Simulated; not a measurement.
Single-point calculation, with input and output: PF₂

PF₂ (P6/mmm, 3 atoms in the cell), computed with DFT PBE+D3(BJ), scalar-relativistic, plane waves, PAW, spin-polarised.

The structure was made by a generator, so it may or may not be a known phase.

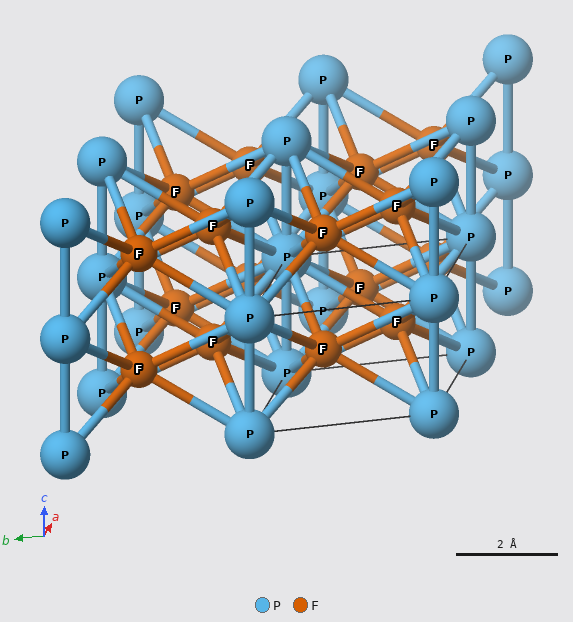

**Figure 1.** The input geometry (ball-and-stick view of the cell of the calculation, repeated 2 × 2 × 2, seen at an oblique angle).

Input
```yaml
crystal:
  lattice:
    - [3.8736313658, 0.0, 0.0]
    - [-1.9368156829, 3.3546631677, 0.0]
    - [0.0, 0.0, 2.4264091446]
  atoms:
    - { symbol: P, position: [0.0, 0.0, 0.0] }
    - { symbol: F, position: [0.3333333333, 0.6666666667, 0.5], spin: 1.0 }
    - { symbol: F, position: [0.6666666667, 0.3333333333, 0.5], spin: 1.0 }
basis:
  ecutwfc: 420
kpoints:
  mp_grid: { grid: [6, 6, 8] }
hamiltonian:
  xc: pbe
  dispersion: d3bj
scf:
  occupations: { method: gaussian, width: 0.1 }
  lower_state_search: "off"
output:
  forces: true
  stress: true
  eigenvalues: true
  populations: true
magnetization:
  spin_polarized: true
```

Command:
```bash
dft run input.yaml --threads 1 --pin off --max-ram 2560MiB --backend cpu --events-out ev --progress --plain --runs-dir out
```

What the program printed
```
Engine: dft, x86_64-unknown-linux-gnu
Pseudopotentials: kind: paw
Pseudopotential: P, paw, valence charge 5, recommended cutoff 420 eV (normal), P.paw
Pseudopotential: F, paw, valence charge 7, recommended cutoff 420 eV (normal), F.paw
Functional definition: PBE
  parameter kappa = 0.804
  parameter beta = 0.06672455060314922
  exchange = pbe_x(kappa = kappa, mu = beta*pi^2/3)
  correlation = pbe_c(beta = beta)
Crystal: 3 atoms, lattice volume = 31.531 Å³
Basis set: ecut = 420 eV, 621 PW (Γ), exchange–correlation on 54×54×36 points (8 copies of the dense FFT grid, shifted against one another)
Bands: 15, of which v1, the nominal top of the filled ones, is band 10 counted from 1 (9 counted from 0)
Symmetry: 24 space group operations
Space group: P6/mmm (ITA 191), of the structure as read, at distance tolerance 3.2e-5 Å
Magnetic group: BNS 191.233 (UNI 1463), of the structure as read, at distance tolerance 3.2e-5 Å
k-points: 35 of 288
Non-local potential: P, projectors of the file, l = 0: 2, l = 1: 2, l = 2: 2
Non-local potential: F, projectors of the file, l = 0: 2, l = 1: 2, l = 2: 1
PAW form: soft (Blöchl's): semilocal exchange-correlation on the pseudo side does not see the compensation charge
PAW one-centre angular grid: P, 110 points (default); XC on 64 Gauss nodes
PAW one-centre angular grid: F, 110 points (default); XC on 64 Gauss nodes
Starting moments: Σ|m| = 2 μB on 2 of 3 sites
Initial wavefunctions: pseudopotential atomic-orbital guess
Functional: x = pbe(κ = 0.804, μ = 0.2195149727645171), c = pbe(β = 0.06672455060314922)
iter 1 solved again at ethr=1.77e-3 eV; its pass at ethr=3.10e-3 eV (dr2=3.36e-1 eV) is discarded
SCF iter   1: F=—  HF=-2367.865500 eV  |F-HF|=—  |Δ(HF+E_count)|=         —  Δρ=8.47e-2 (↑8.47e-2 ↓7.52e-2)  dr2=3.44e-1  dr2_m=1.75e0  M=0.192 μB ∫|m|=0.398 μB  β_m=0.30  ethr=1.77e-3  ⟨swp⟩=1.0  Hψ=7810  notcnv=0
preconditioner: auto → none  [metal: Δε(μ)=0.059 eV  Ē_g=15.590 eV  σ=0.100 eV  W_gap=0.32  n_scr=6 (ndim 8)  ℏωp=28.8 eV  f_vac=0.000  D(μ)=1.12/eV (n_scr^D=6)  sad-step TF]
SCF iter   2: F=—  HF=-2368.120159 eV  |F-HF|=—  |Δ(HF+E_count)|=   2.55e-1  Δρ=6.13e-2 (↑6.13e-2 ↓5.93e-2)  dr2=2.07e-1  dr2_m=9.95e-1  M=0.156 μB ∫|m|=0.306 μB  β_m=0.30  ethr=1.77e-3  ⟨swp⟩=1.6  Hψ=1226  notcnv=0
SCF iter   3: F=—  HF=-2368.234902 eV  |F-HF|=—  |Δ(HF+E_count)|=   1.15e-1  Δρ=4.75e-2 (↑4.75e-2 ↓4.09e-2)  dr2=2.63e-2  dr2_m=5.62e-1  M=0.131 μB ∫|m|=0.244 μB  β_m=0.30  ethr=1.09e-3  ⟨swp⟩=2.5  Hψ=1977  notcnv=0  defer=8
SCF iter   4: F=—  HF=-2368.314113 eV  |F-HF|=—  |Δ(HF+E_count)|=   7.92e-2  Δρ=3.42e-2 (↑3.35e-2 ↓3.42e-2)  dr2=1.48e-3  dr2_m=3.31e-1  M=0.098 μB ∫|m|=0.190 μB  β_m=0.30  ethr=1.38e-4  ⟨swp⟩=1.8  Hψ=1662  notcnv=0  defer=12
SCF iter   5: F=—  HF=-2368.362635 eV  |F-HF|=—  |Δ(HF+E_count)|=   4.85e-2  Δρ=2.63e-2 (↑2.56e-2 ↓2.63e-2)  dr2=3.86e-4  dr2_m=1.94e-1  M=0.074 μB ∫|m|=0.148 μB  β_m=0.30  ethr=7.81e-6  ⟨swp⟩=2.6  Hψ=1943  notcnv=0  defer=12
SCF iter   6: F=—  HF=-2368.390214 eV  |F-HF|=—  |Δ(HF+E_count)|=   2.76e-2  Δρ=1.99e-2 (↑1.98e-2 ↓1.99e-2)  dr2=7.81e-5  dr2_m=1.14e-1  M=0.056 μB ∫|m|=0.117 μB  β_m=0.30  ethr=2.03e-6  ⟨swp⟩=2.4  Hψ=1785  notcnv=0  defer=12
SCF iter   7: F=—  HF=-2368.406075 eV  |F-HF|=—  |Δ(HF+E_count)|=   1.59e-2  Δρ=1.54e-2 (↑1.54e-2 ↓1.51e-2)  dr2=5.81e-5  dr2_m=6.72e-2  M=0.043 μB ∫|m|=0.092 μB  β_m=0.30  ethr=4.11e-7  ⟨swp⟩=3.0  Hψ=1942  notcnv=0  defer=12
Mixer restart at iter 7: flushing history
spin-set hold released at iteration 7 (site moments contracting): the magnetisation degrees of freedom join the quasi-Newton model from the next iteration; the mixer history was flushed
SCF iter   8: F=—  HF=-2368.415214 eV  |F-HF|=—  |Δ(HF+E_count)|=   9.14e-3  Δρ=1.19e-2 (↑1.16e-2 ↓1.19e-2)  dr2=1.41e-5  dr2_m=3.99e-2  M=0.032 μB ∫|m|=0.073 μB  β_m=0.65  ethr=3.06e-7  ⟨swp⟩=2.8  Hψ=1828  notcnv=0  defer=12
SCF iter   9: F=—  HF=-2368.429454 eV  |F-HF|=—  |Δ(HF+E_count)|=   1.42e-2  Δρ=2.57e-3 (↑2.57e-3 ↓1.99e-3)  dr2=5.78e-3  dr2_m=5.58e-5  M=-0.002 μB ∫|m|=0.006 μB  β_m=0.45  ethr=7.42e-8  ⟨swp⟩=3.9  Hψ=2707  notcnv=0  defer=13
SCF iter  10: F=—  HF=-2368.428203 eV  |F-HF|=—  |Δ(HF+E_count)|=   1.25e-3  Δρ=4.16e-4 (↑4.10e-4 ↓4.16e-4)  dr2=3.36e-7  dr2_m=4.92e-5  M=-0.002 μB ∫|m|=0.005 μB  β_m=0.73  ethr=7.42e-8  ⟨swp⟩=3.6  Hψ=2407  notcnv=0  defer=26
SCF iter  11: F=—  HF=-2368.428255 eV  |F-HF|=—  |Δ(HF+E_count)|=   5.17e-5  Δρ=1.59e-4 (↑1.53e-4 ↓1.59e-4)  dr2=6.31e-8  dr2_m=7.03e-6  M=-0.001 μB ∫|m|=0.003 μB  β_m=0.86  ethr=1.77e-9  ⟨swp⟩=3.2  Hψ=2256  notcnv=0  defer=27
iter 12 did not close the SCF: its close was put off for a magnetic moment that had not settled (scf_convergence_deferred on its scf_iter line)
SCF iter  12: F=-2368.428266 eV  HF=-2368.428266 eV  |F-HF|=8.60e-8  |Δ(HF+E_count)|=   1.14e-5  Δρ=1.31e-5 (↑1.31e-5 ↓1.28e-5)  dr2=6.35e-10  dr2_m=4.82e-8  M=-0.001 μB ∫|m|=0.001 μB  β_m=0.93  ethr=3.32e-10  ⟨swp⟩=10.0  Hψ=6029  notcnv=0
iter 13 did not close the SCF: its close was put off for a magnetic moment that had not settled (scf_convergence_deferred on its scf_iter line)
SCF iter  13: F=-2368.428266 eV  HF=-2368.428266 eV  |F-HF|=1.30e-8  |Δ(HF+E_count)|=   1.86e-7  Δρ=5.87e-6 (↑4.97e-6 ↓5.87e-6)  dr2=1.50e-9  dr2_m=8.12e-9  M=-0.000 μB ∫|m|=0.000 μB  β_m=0.97  ethr=3.34e-12  ⟨swp⟩=1.5  Hψ=3934  notcnv=0
iter 14 did not close the SCF: its close was put off for a magnetic moment that had not settled (scf_convergence_deferred on its scf_iter line)
SCF iter  14: F=-2368.428266 eV  HF=-2368.428266 eV  |F-HF|=4.11e-10  |Δ(HF+E_count)|=   3.55e-8  Δρ=1.57e-6 (↑1.57e-6 ↓9.18e-7)  dr2=9.72e-10  dr2_m=2.13e-10  M=-0.000 μB ∫|m|=0.000 μB  β_m=0.87  ethr=3.34e-12  ⟨swp⟩=2.0  Hψ=3983  notcnv=0
SCF iter  15: F=-2368.428266 eV  HF=-2368.428266 eV  |F-HF|=5.91e-12  |Δ(HF+E_count)|=  3.95e-10  Δρ=9.92e-8 (↑9.23e-8 ↓9.92e-8)  dr2=8.63e-13  dr2_m=2.34e-12  M=-0.000 μB ∫|m|=0.000 μB  ethr=3.34e-12  ⟨swp⟩=1.6  Hψ=3011  notcnv=0
WARN: the starting moments were not kept: the SCF closed with an absolute magnetisation of 9.4e-7 μB, where they sum to 2 μB in size (2 sites). That is at most 0.1 of that sum. Measured as dr2_m measures the in/out step, that magnetisation stands 1.7e-13 eV from none, at or under the dr2_threshold of 1.0e-7 eV: it is no larger than a step whose dr2_m would equal this threshold. The system may hold no moment; this SCF shows only that its start led to no more than that. To try another start: raise the starting moments (crystal.atoms[].spin, magnetization.per_species, magnetization.initial_magnetization, or on a non-collinear deck that types none of these the spinor_matrix: blocks that start its atoms; where the total moment is fixed, keep their sum and leave initial_magnetization as it is; typed ones take the place of any that the run laid by itself, positive ones on a crystal's lanthanoids without a Hubbard term where scf.initial_density.shell_occupations: [] is typed) or, if the notice of its spin-set hold's release reads "site moments contracting" or "site moments show no strong build", lengthen the hold (scf.mixing.spin_hold: { on: { confirm: 4 } }). Each may lead to a state that holds a moment. A second SCF, from the converged charge density, with the starting moments and any scf.initial_density.shell_occupations laid on it anew, would have followed, and was not run: the deck does not ask for one (magnetization.retry_lost_moments is false, the default). To let it run, set magnetization.retry_lost_moments: true and run the deck again, where that key's refused combinations let it; where memory then withholds it, that run's warning says so.
SCF 1 converged in 15 iterations: F = -2368.428266 eV  dr2 = 8.63e-13
  greatest PAW one-centre occupation: 0.939 electrons in one spin orbital (limit 2), on the F atom at site 2 (counted from 0), in its partial waves of l = 0
```

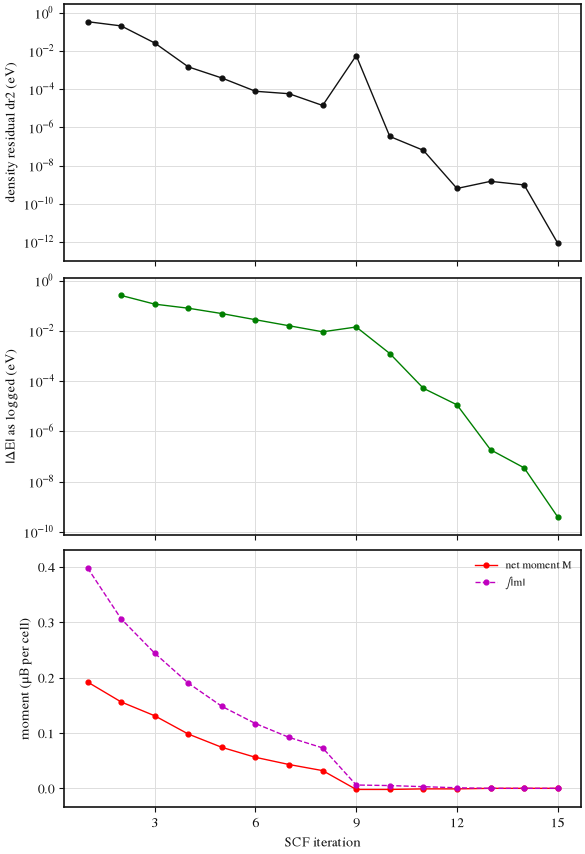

**Figure 2.** Convergence of the self-consistent field: density residual dr2, size of the energy change and magnetic moment against the SCF iteration. The residual falls unevenly and jumps up by a factor of two or more 2 times on the way down. The net moment goes from 0.2 to 0.0 μB per cell, and ∫|m| falls to zero.

```
SCF converged after 15 iterations
Magnetization: -0.0000 μB (9.5000 up, 9.5000 down)
Absolute magnetization: 0.0000 μB (∫|ρ↑−ρ↓|, with the PAW one-centre terms)
Spin contamination: 0.0000 ħ² per cell (⟨S²⟩ above its minimum at these occupations)
Per-site moments (μB) at R_I (Å): [(-3.5661254766727566e-7, 1.0008937721475), (-5.6977884133661003e-8, 0.9225323711146143), (-5.6977884094388883e-8, 0.9225323711146143)]
Free energy (F): -2368.428266 eV
Harris-Foulkes:  -2368.428266 eV  (|F-HF|=5.91e-12)
Internal energy: -2368.422810 eV  (E = F + TS)
E sigma→0 (E₀):  -2368.425538 eV
Entropy (-TS):   -0.005456 eV (-1.819 meV/atom)
Fermi energy:    7.540061 eV
--- Per-component energies (eV) ---
  E_band       = -20.433122
  E_kinetic    = 474.850600
  E_local      = -1096.692662  (includes V_loc(G=0)·N_el)
  E_nonlocal   = 180.275142
  E_hartree    = 409.850593
  E_xc         = -217.259234
  E_vxc        = -260.593096  (∫ρ·V_xc dr)
  E_paw        = -968.863155  (= ΣΔE_a)
  E_vpaw       = -137.978330  (= ΣTr[D̂ρ^β])
  E_aug_tail   = 0.004041  (compensation charges beyond the density's cutoff)
  E_ewald      = -1150.099410
  E_disp       = -0.488725  (pairwise vdW)
  E_smearing   = -0.005456  (= −TS)
  E_closure    = -0.000000  (closes the sum)
  Σ components = -2368.428266   (vs F -2368.428266, Δ=0.00e0)
--- Forces (eV/Å), atoms counted from 1 ---
  atom   1  P      0.00000000    -0.00000000     0.00000000
  atom   2  F     -0.00000000    -0.00000000     0.00000000
  atom   3  F     -0.00000000     0.00000000    -0.00000000
  max |Σ_I F_I| component: 2.31e-18 eV/Å
--- Stress (GPa, compression-positive) ---
        1.697470       0.000000      -0.000000
        0.000000       1.697470      -0.000000
       -0.000000      -0.000000      -5.831498
  P = ⅓ Tr σ = -0.8122 GPa (-8.122 kbar)
--- Band table (eV; the first three rows and the last of 70) ---
  k-point 0 ↑: bands = ["-16.3760", "-14.3133", "-4.2462", "1.7921", "1.7921", "2.6195", "2.6195", "4.7938", "5.7767", "8.9199", "8.9199", "15.1233", "15.4227", "19.6958", "19.6958"]
  k-point 1 ↑: bands = ["-16.2508", "-14.2375", "-3.9931", "1.9264", "1.9264", "2.8541", "2.8541", "4.1566", "5.3857", "8.9310", "8.9310", "11.9464", "18.1205", "19.4731", "19.4731"]
  k-point 2 ↑: bands = ["-15.9319", "-14.0486", "-3.3153", "2.2678", "2.2678", "2.8629", "3.4930", "3.4930", "4.4924", "8.5999", "8.9338", "8.9338", "18.8596", "18.8596", "20.3526"]
  k-point 34 ↓: bands = ["-14.6168", "-14.6168", "-0.3299", "-0.1517", "1.5539", "1.5539", "3.7080", "3.7080", "5.1561", "5.8298", "9.3412", "9.3412", "16.9494", "16.9494", "21.8049"]
--- Löwdin populations: 3 sites ---
  site symbol       q [e]    m [muB]
     0      P      3.9969    -0.0000
     1      F      7.4322    -0.0000
     2      F      7.4322    -0.0000
  spilling = 0.007296 (of n_electrons = 19.000000)
```

File populations.tsv
```
# site	symbol	l	j	q_up	q_dn
# orbitals = lowdin
# n_electrons = 19.000000
# spilling = 0.007296
0	P	0_3S	-	0.917924	0.917924
0	P	1_3P	-	1.080547	1.080548
1	F	0_2S	-	0.988111	0.988111
1	F	1_2P	-	2.727998	2.727998
2	F	0_2S	-	0.988111	0.988111
2	F	1_2P	-	2.727998	2.727998
```

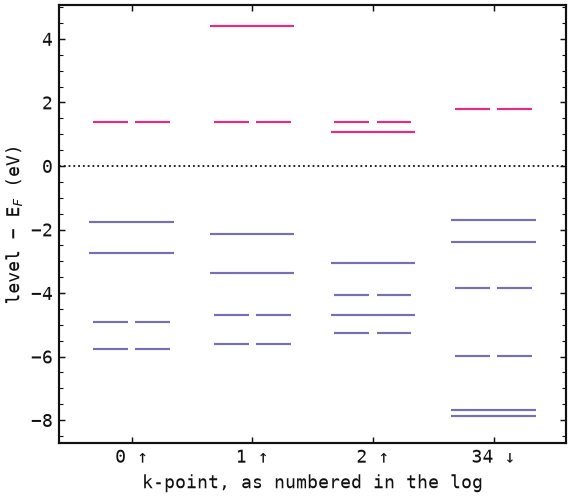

**Figure 3.** Kohn–Sham levels near the Fermi level (dotted) at the few k-points that the log prints; levels within 0.02 eV of each other stand side by side. The system is metallic on the full mesh.

Summary

| quantity | value |
| --- | --- |
| outcome | converged |
| space group (tolerance 0.01 Å) | P6/mmm (191) |
| electrons treated | 19 |
| free energy | −2368.4283 eV |
| Fermi energy | 7.540 eV |
| gap on the k-point mesh | none (metallic) |
| net moment of the cell | 0.00 μB |
| integrated absolute moment | 0.00 μB |
| pressure | −0.81 GPa |
| largest force (length of the vector) | under 0.001 eV/Å |
| hardware | 1 thread of Intel Xeon @ 2.70GHz, 189 GiB of memory available, shared host |
| wall time | 5.7 s |
| peak memory | 0.31 GiB |

Notes

The program warns: some starting moments were not kept.
